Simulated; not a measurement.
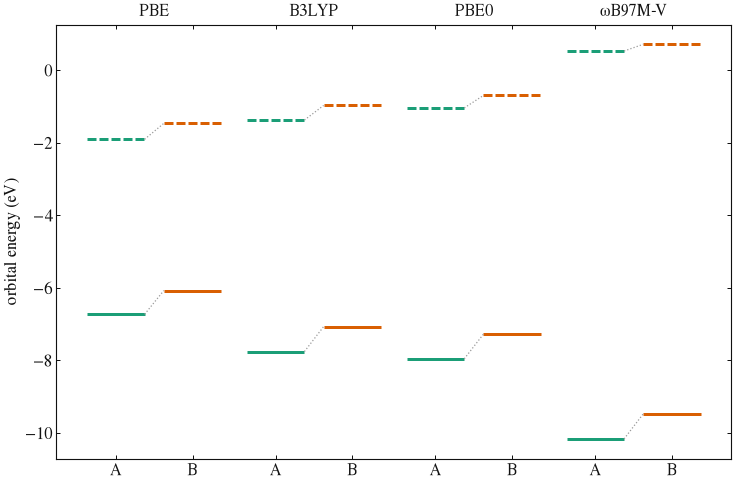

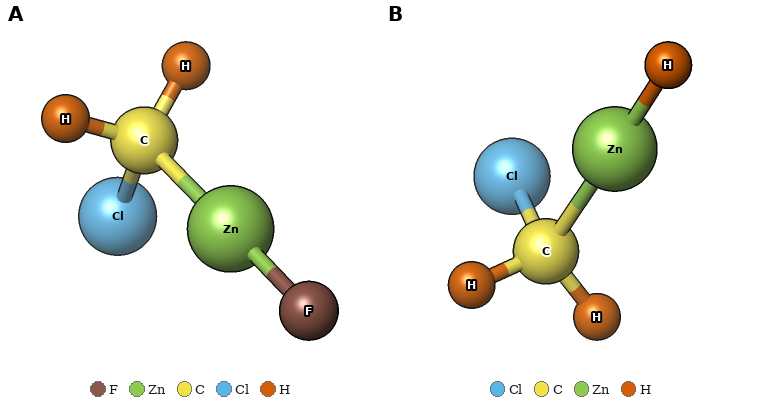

One change: A, CH₂ClFZn (SMILES [F][Zn][CH2]Cl), becomes B, CH₃ClZn (SMILES Cl[CH2][ZnH]). F on Zn is replaced by H. HOMO (solid) and LUMO (dashed) computed in def2-TZVPP at PBE0-D4/def2-TZVP geometries, both minima by their frequencies, gas phase. Empty levels above zero depend strongly on the basis.

Question: What does the change do to HOMO and LUMO?

Answer: PBE: the HOMO rises by 0.65 eV, the LUMO rises by 0.44 eV, and the separation goes from 4.82 to 4.61 eV. B3LYP: the HOMO rises by 0.69 eV, the LUMO rises by 0.40 eV, and the separation goes from 6.38 to 6.10 eV. PBE0: the HOMO rises by 0.68 eV, the LUMO rises by 0.35 eV, and the separation goes from 6.92 to 6.58 eV. ωB97M-V: the HOMO rises by 0.69 eV, the LUMO rises by 0.19 eV, and the separation goes from 10.69 to 10.19 eV.

Question: Do the functionals agree on the effect?

Answer: They agree on the direction for both levels; the HOMO shift lies between 0.65 and 0.69 eV and the LUMO shift between 0.19 and 0.44 eV, while the separations themselves differ by up to 5.9 eV between functionals.

Caveats: one conformer of each flexible molecule.
